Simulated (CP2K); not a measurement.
# CH5B− (SMILES [BH2-]C): AM1

What is the vertical electron affinity of CH5B− at AM1? The job is set up through an ASE script.

Program for the calculation: CP2K 2026.2.

2 further runs of the same task are left out: 1 that didn't finish, 1 set aside as unsound or not needed.

## 1. The structure to begin with

The species is CH5B− (7 atoms), meant as a doublet with charge -1. SMILES: `[BH2-]C`. The shape is that of a GFN2-xTB optimisation.

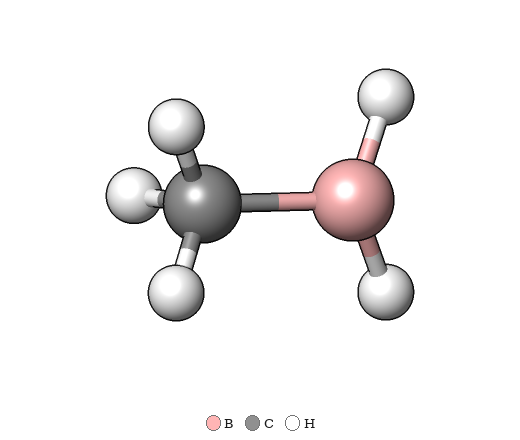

The structure, seen from a chosen angle (boron pink, carbon grey, hydrogen white).

## 2. Energy and gradient at AM1

Contents of molecule.xyz:

```xyz
7

B     -0.367620    -0.876680     0.296410
C      0.129860     0.657930    -0.010930
H      0.566410    -1.652080     0.572900
H     -1.111250    -1.340120    -0.587590
H      0.713810     1.090030     0.817870
H      0.779370     0.770230    -0.909000
H     -0.710590     1.350700    -0.179660
```

Contents of run.py:

```python
import numpy as np
from ase.io import read
from ase.calculators.cp2k import CP2K

atoms = read("molecule.xyz")
atoms.set_cell([17.9, 19.0, 17.7])
atoms.center()
inp = """
&FORCE_EVAL
  METHOD QS
  &DFT
    CHARGE -1
    MULTIPLICITY 2
    UKS T
    &QS
      METHOD AM1
      EPS_DEFAULT 1.0E-10
      &SE
        &COULOMB
          CUTOFF [angstrom] 50
          RC_RANGE [angstrom] 0
        &END COULOMB
        &EXCHANGE
          CUTOFF [angstrom] 50
          RC_RANGE [angstrom] 0
        &END EXCHANGE
      &END SE
    &END QS
    &POISSON
      PERIODIC NONE
      POISSON_SOLVER ANALYTIC
    &END POISSON
    &SCF
      SCF_GUESS ATOMIC
      EPS_SCF 1.0E-06
      MAX_SCF 80
      ADDED_MOS 2
      &DIAGONALIZATION
        ALGORITHM STANDARD
      &END DIAGONALIZATION
      &MIXING
        METHOD DIRECT_P_MIXING
        ALPHA 0.4
      &END MIXING
    &END SCF
    &PRINT
      &MOMENTS
        PERIODIC F
        REFERENCE COM
        MAX_MOMENT 1
      &END MOMENTS
      &MO ON
        ENERGIES T
        OCCUPATION_NUMBERS T
        NDIGITS 6
        &EACH
          QS_SCF 0
        &END EACH
        ADD_LAST NUMERIC
      &END MO
      &HIRSHFELD OFF
      &END HIRSHFELD
    &END PRINT
  &END DFT
  &SUBSYS
  &END SUBSYS
&END FORCE_EVAL
"""
calc = CP2K(command="cp2k.psmp -s", label="qs", inp=inp, basis_set=None, basis_set_file=None, potential_file=None, pseudo_potential=None, xc=None, cutoff=None, max_scf=None, charge=None, uks=False,
            force_eval_method=None, print_level="LOW", poisson_solver=None, stress_tensor=False)
atoms.calc = calc
e = atoms.get_potential_energy()
f = atoms.get_forces()
print(f"energy = {e:.6f} eV")
print("forces (eV/angstrom):")
for s, v in zip(atoms.get_chemical_symbols(), f):
    print(f"{s:2s} {v[0]:10.5f} {v[1]:10.5f} {v[2]:10.5f}")
```

On the command line:

```console
$ OMP_NUM_THREADS=1 python run.py
```

Log:

```text
energy = -264.518978 eV
forces (eV/angstrom):
B     0.79906    1.66788   -0.69026
C    -0.39234   -1.96083    0.03514
H    -0.60903    0.67360   -0.29510
H     0.62563    0.43880    0.55576
H     0.15577   -0.25707    0.56453
H     0.04730   -0.45169   -0.18514
H    -0.62639   -0.11069    0.01507
```

qs.out:

```text
CP2K| version string:                                       CP2K version 2026.2
 CP2K| Input file name                                                    qs.inp

 GLOBAL| Basis set file name                                           BASIS_SET
 GLOBAL| Potential file name                                           POTENTIAL
 GLOBAL| Coordinate file name                                      __STD_INPUT__
 GLOBAL| Method name                                                        CP2K
 GLOBAL| Project name                                                         qs
 GLOBAL| Run type                                                   ENERGY_FORCE
 GLOBAL| FFT library                                                       FFTW3
 GLOBAL| Diagonalization library                                       ScaLAPACK
 GLOBAL| Global print level                                                  LOW
 GLOBAL| Total number of message passing processes                             1
 GLOBAL| Number of threads for this process                                    1
 GLOBAL| CPU model name                                                  UNKNOWN

 GENERATE|  Preliminary Number of Bonds generated:                             0
 GENERATE|  Achieved consistency in connectivity generation.

 *** WARNING in qs_kind_types.F:2264 :: Information provided in the input ***
[... 5 lines left out ...]
 *** WARNING in qs_kind_types.F:2264 :: Information provided in the input ***
[... 84 lines left out ...]
  *** SCF run converged in    18 steps ***
[... 9 lines left out ...]
  Heat of formation [kcal/mol]:                                36.62009318973399
[... 26 lines left out ...]
 SE_DIPOLE| Moment [a.u.]          -0.42154336      -1.36947102       0.24284649
[... 1 line left out ...]
 SE_DIPOLE| Derivative [a.u.]       0.00000000       0.00000000       0.00000000
[... 27 lines left out ...]
 -------------------------------------------------------------------------------
```

Run time: 0.91 s. Hardware: 1 thread of Arm Neoverse V1, shared host.

## 3. Singlet [CH5B]2−, same level

molecule.xyz is that of step 2.

run.py: that of step 2 with these lines changed.

```diff
@@ -7,3 +7,3 @@
 atoms.center()
-inp = """
+cp2k_input = """
 &FORCE_EVAL
@@ -11,5 +11,4 @@
   &DFT
-    CHARGE -1
-    MULTIPLICITY 2
-    UKS T
+    CHARGE -2
+    ! Quickstep
     &QS
@@ -35,3 +34,3 @@
       EPS_SCF 1.0E-06
-      MAX_SCF 80
+      MAX_SCF 100
       ADDED_MOS 2
@@ -45,2 +44,3 @@
     &END SCF
+    ! extra output
     &PRINT
@@ -68,5 +68,5 @@
 """
-calc = CP2K(command="cp2k.psmp -s", label="qs", inp=inp, basis_set=None, basis_set_file=None, potential_file=None, pseudo_potential=None, xc=None, cutoff=None, max_scf=None, charge=None, uks=False,
+cp2k = CP2K(command="cp2k.psmp -s", label="calc", inp=cp2k_input, basis_set=None, basis_set_file=None, potential_file=None, pseudo_potential=None, xc=None, cutoff=None, max_scf=None, charge=None, uks=False,
             force_eval_method=None, print_level="LOW", poisson_solver=None, stress_tensor=False)
-atoms.calc = calc
+atoms.calc = cp2k
 e = atoms.get_potential_energy()
```

On the command line:

```console
$ OMP_NUM_THREADS=1 python run.py
```

Log:

```text
energy = -255.681943 eV
forces (eV/angstrom):
B    -1.89399    2.95490    3.54525
C    -0.29690   -3.27427   -0.46822
H     1.02313   -0.25688   -1.13827
H     0.64364   -0.19117   -1.40562
H     0.38863   -0.10371    0.68329
H     0.90485    0.75922   -1.08857
H    -0.76936    0.11191   -0.12787
```

calc.out:

```text
CP2K| version string:                                       CP2K version 2026.2
 CP2K| Input file name                                                  calc.inp

 GLOBAL| Basis set file name                                           BASIS_SET
 GLOBAL| Potential file name                                           POTENTIAL
 GLOBAL| Coordinate file name                                      __STD_INPUT__
 GLOBAL| Method name                                                        CP2K
 GLOBAL| Project name                                                       calc
 GLOBAL| Run type                                                   ENERGY_FORCE
 GLOBAL| FFT library                                                       FFTW3
 GLOBAL| Diagonalization library                                       ScaLAPACK
 GLOBAL| Global print level                                                  LOW
 GLOBAL| Total number of message passing processes                             1
 GLOBAL| Number of threads for this process                                    1
 GLOBAL| CPU model name                                                  UNKNOWN

 GENERATE|  Preliminary Number of Bonds generated:                             0
 GENERATE|  Achieved consistency in connectivity generation.

 *** WARNING in qs_kind_types.F:2264 :: Information provided in the input ***
[... 5 lines left out ...]
 *** WARNING in qs_kind_types.F:2264 :: Information provided in the input ***
[... 80 lines left out ...]
  *** SCF run converged in    22 steps ***
[... 9 lines left out ...]
  Heat of formation [kcal/mol]:                               240.40697998778273
[... 14 lines left out ...]
 SE_DIPOLE| Moment [a.u.]          -0.83548438      -2.34465657       0.58247166
[... 1 line left out ...]
 SE_DIPOLE| Derivative [a.u.]       0.00000000       0.00000000       0.00000000
[... 27 lines left out ...]
 -------------------------------------------------------------------------------
```

It took 0.9 s on 1 thread of Arm Neoverse V1, shared host.

## 4. Outcome

At AM1:

| quantity | value |
| --- | --- |
| doublet CH5B−: total energy | -9.72089 Eh |
| doublet CH5B−: HOMO energy (highest over α and β) | -0.11 eV |
| doublet CH5B−: LUMO energy (lowest over α and β) | 9.06 eV |
| doublet CH5B−: heat of formation | 36.6 kcal/mol |
| singlet [CH5B]2−: total energy | -9.39614 Eh |
| singlet [CH5B]2−: HOMO energy | 8.52 eV |
| singlet [CH5B]2−: LUMO energy | 16.37 eV |
| singlet [CH5B]2−: HOMO–LUMO gap | 7.85 eV |
| singlet [CH5B]2−: heat of formation | 240.4 kcal/mol |
| vertical electron affinity (to the singlet dianion) | -8.837 eV |

In words: The dianion lies 8.84 eV (853 kJ/mol) above the anion: the electron isn't bound at this level. The HOMO (singlet [CH5B]2−) lies at positive energy, 8.52 eV: the electron is unbound at this level or held by a compact basis; values depend on the basis.
